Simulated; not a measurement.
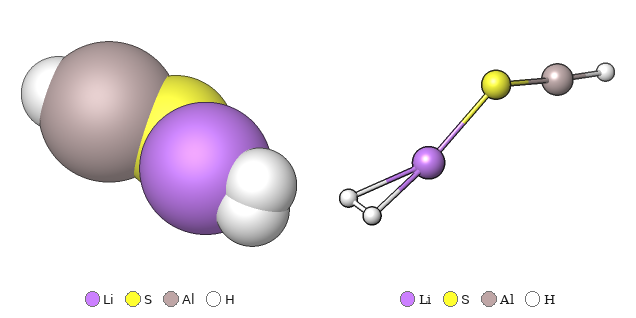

Simulated data, not a measurement (program: the program).

Two views of one molecule.

The species has charge +1 and is a spin singlet.

Give the formula.

Answer. AlH₃LiS⁺, 6 atoms: 1 aluminium, 3 hydrogen, 1 lithium and 1 sulfur.

Count the bonded pairs by element.

Answer. 2 Li–H, 1 Li–S, 1 Al–H, 1 Al–S, 1 H–H. Sticks follow a distance rule.

Timing: the PBE0-D4/def2-TZVP run behind this (6 atoms in its input) needed 23 s (wall time) on 2 threads of Arm Neoverse V2. The host was shared, and the program was a development build.
